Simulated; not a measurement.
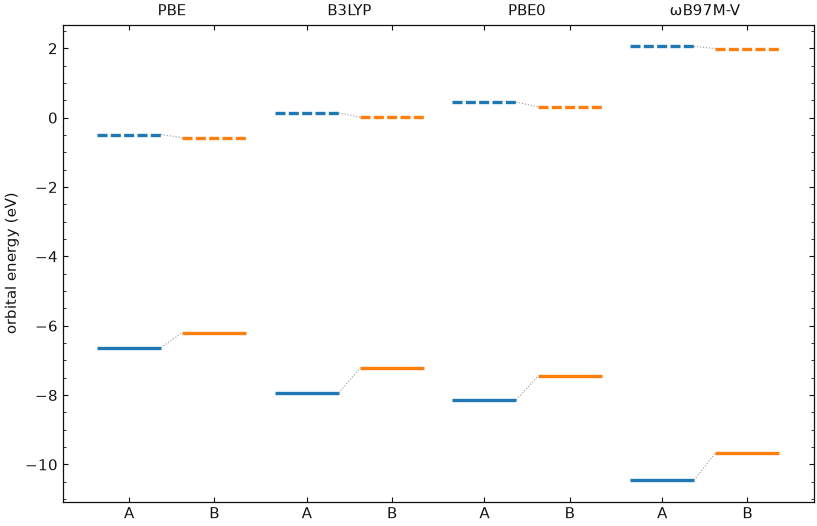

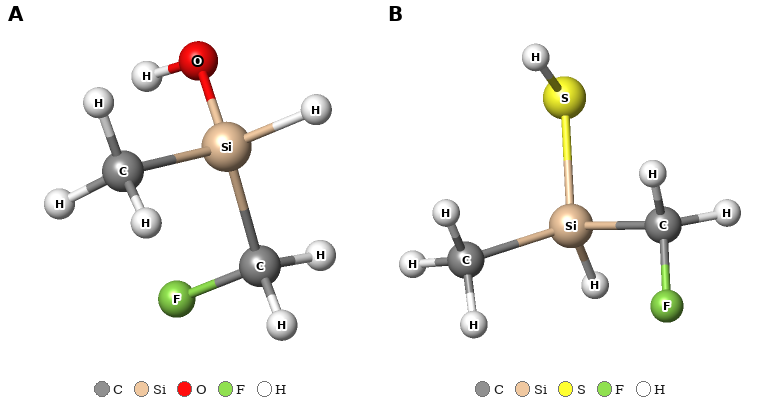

One change: A, C₂H₇FOSi (SMILES C[Si@H](O)CF), becomes B, C₂H₇FSSi (SMILES C[Si@@H](S)CF). OH on Si is replaced by SH. HOMO (solid) and LUMO (dashed) computed in def2-TZVPP at PBE0-D4/def2-TZVP geometries, both minima by their frequencies, gas phase. Empty levels above zero depend strongly on the basis.

What does the change do to HOMO and LUMO?

Answer. PBE: the HOMO rises by 0.43 eV, the LUMO falls by 0.09 eV, and the separation goes from 6.14 to 5.63 eV. B3LYP: the HOMO rises by 0.71 eV, the LUMO falls by 0.12 eV, and the separation goes from 8.07 to 7.24 eV. PBE0: the HOMO rises by 0.67 eV, the LUMO falls by 0.13 eV, and the separation goes from 8.58 to 7.78 eV. ωB97M-V: the HOMO rises by 0.78 eV, the LUMO falls by 0.06 eV, and the separation goes from 12.50 to 11.66 eV.

Do the functionals agree on the effect?

Answer. They agree on the direction for both levels; the HOMO shift lies between 0.43 and 0.78 eV and the LUMO shift between −0.13 and −0.06 eV, while the separations themselves differ by up to 6.4 eV between functionals.

Caveats: one conformer of each flexible molecule.
